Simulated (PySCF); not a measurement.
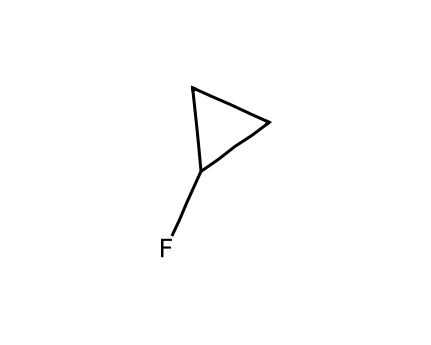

Source: calculation with PySCF.

> Transcribe the drawing into SMILES.

FC1CC1

> What is the molecular formula?

C3H5F.

> An optimisation with PBE0-D3(BJ)/def2-SVP gave a structure of which point group?

Cs.

Time and hardware: the PBE0-D3(BJ)/def2-SVP geometry optimisation behind this (9 atoms in its input) took 13 s of wall time on one thread (processor not recorded).
